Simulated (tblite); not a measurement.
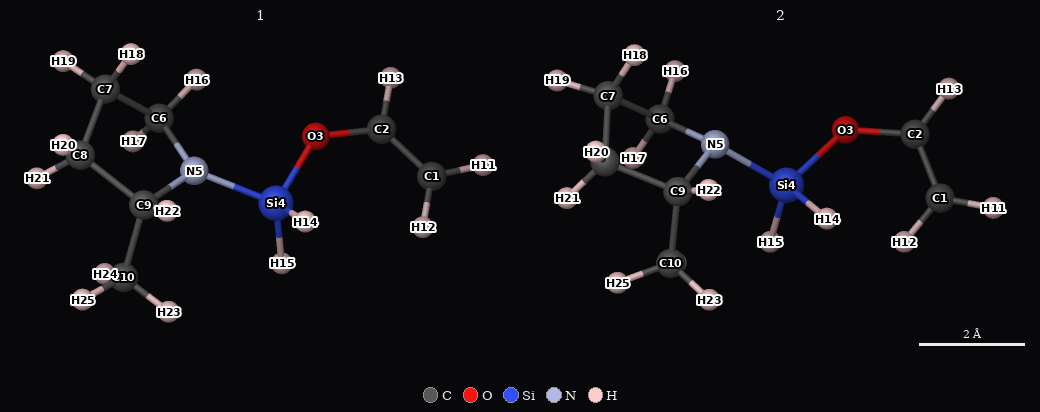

Two geometries of C7H15NOSi, drawn at one scale. One is the start of a relaxation, the other its converged end. The picture is a ball-and-stick view, seen at a tilt.

Computed with GFN2-xTB geometry optimisation, gas phase (tblite). 

Which of the two is the end point?

Answer. Structure 1 is the relaxed one. The atom that moves furthest after the best rigid fit is H11 (1.29 Å). Largest moves by element: H 1.29 Å, O 0.65 Å, Si 0.64 Å, C 0.59 Å, N 0.51 Å. Near-neighbour distances that change, for instance: Si4–C10 2.878 → 3.301 Å, O3–Si4 1.729 → 1.632 Å, Si4–N5 1.750 → 1.701 Å, Si4–H14 1.502 → 1.466 Å. Among the angles between lasting bonds that change: O3–Si4–N5 115.4° → 101.6°, O3–C2–H13 122.6° → 111.7°, C2–O3–Si4 119.8° → 130.6°. Among other motions, torsion angles change about O3–Si4 by about 50°, C2–O3 by about 35°, C9–C10 by about 35°. After 136 geometry steps the energy has fallen by 1.458 eV.

Timing: the GFN2-xTB geometry optimisation behind this (25 atoms in its input) took 1.4 s (wall time) on one thread of Arm Neoverse V1, with a peak memory of 0.18 GiB. The host was shared, so the time is rough.
